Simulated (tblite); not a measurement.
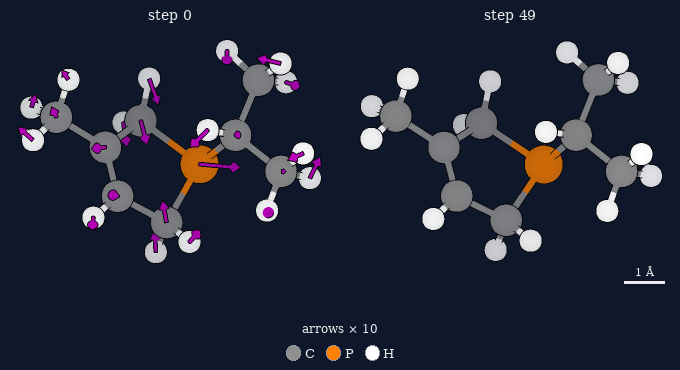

The structure of C₈H₁₅P before (left) and after (right) a relaxation, at one scale. The purple arrows give the displacements, 10 times their true length.

A ball-and-stick model, seen face on.

These are results of GFN2-xTB geometry optimisation, gas phase (tblite 0.8.0), not measurements. 

### Summarise the run.

The largest move after the best rigid fit is that of the P atom, 0.13 Å. By element the largest moves are P 0.13 Å, H 0.09 Å, C 0.08 Å. Some distances before and after: C–P 1.832 → 1.869 Å, C–H 1.107 → 1.091 Å, C–P 1.873 → 1.885 Å, C–H 1.081 → 1.091 Å. Among the angles between lasting bonds that change: C–P–C 98.2° → 89.8°, C–C–P 99.3° → 106.5°, C–P–C 102.3° → 98.4°. After 49 geometry steps the energy has fallen by 0.328 eV.

Cost: the GFN2-xTB geometry optimisation behind this (24 atoms in its input) took 0.48 s of wall time on one thread of Arm Neoverse V1, with a peak memory of 0.18 GiB. The host was shared with other jobs, which can slow a run.
